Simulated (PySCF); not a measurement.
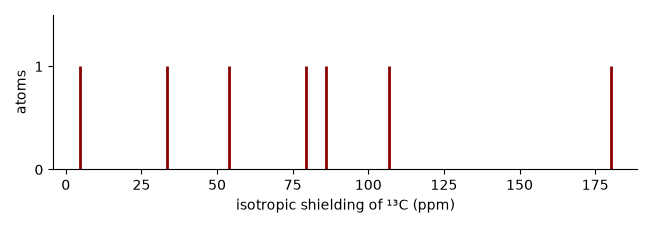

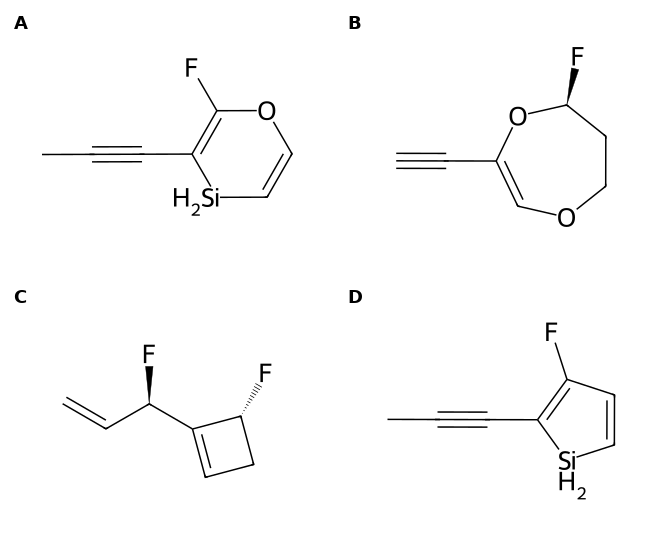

The sticks are computed shieldings of one of the molecules, for one fixed geometry (GFN2-xTB) with near-equal lines merged to their mean. Low shielding means a high chemical shift. Method: GIAO PBE0/pcSseg-1 NMR shielding, non-relativistic, gas phase (PySCF 2.14.0).

Which molecule gives this pattern?

D, `CC#CC1=C(F)C=C[SiH2]1`. Its 7 C atoms give lines at 4.6, 33.4, 53.9, 79.5, 86.2, 106.8, 180.2 ppm.

The geometry is semi-empirical. Around Si such bond lengths and angles can be off by a tenth of an ångström or more and by several degrees, and values that hang on the shape move with them.

Timing: 4 timed runs behind this (PBE0/pcSseg-1 NMR shielding; inputs of 16 to 17 atoms) took 60 to 85 s of wall time each, on one thread of Arm Neoverse N1. The hosts were shared with other jobs, which can slow a run.
